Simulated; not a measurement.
# Stretching a chain: linear Ga chain

Runs of a linear Ga chain, by LDA; each point is a run of its own.

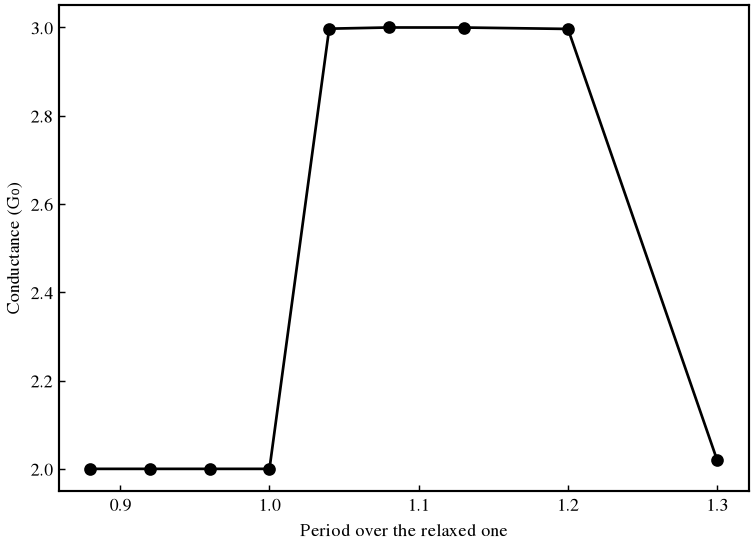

At the relaxed period the conductance is 2.00 G₀; squeezed to 0.88 of it the chain has 2.00 and drawn out to 1.30 it has 2.02. The sizes of the chain's magnetic moments add up to 0.0 μB a cell at 0.88 and 0.6 at 1.3. They change most between 1.2 and 1.3, from 0.0 to 0.6 μB, where the conductance goes from 3.00 to 2.02 G₀; runs started from other moments may change elsewhere. The atoms stay evenly spaced along the axis here, where a real chain might bend, pair up or break. The values count the open channels of a perfect chain, without contacts.

Unless a measurement is named, the values are calculated.

Wall times in the study that this comes from, which may hold more runs than are used here (SCF and transmission, LDA, spin-polarised, Ga, 1 atom, cutoff 420 eV), all on 4 threads of Arm Neoverse V2, shared host:

| k-mesh | wall time |
| --- | --- |
| 1×1×41 | 15 s |
| 1×1×39 | 15 s |
| 1×1×38 | 15 s |
| 1×1×36 | 14 s |
| 1×1×35 | 13 s |
| 1×1×34 | 15 s |
| 1×1×32 | 17 s |
| 1×1×30 | 21 s |
| 1×1×28 | 11 s |
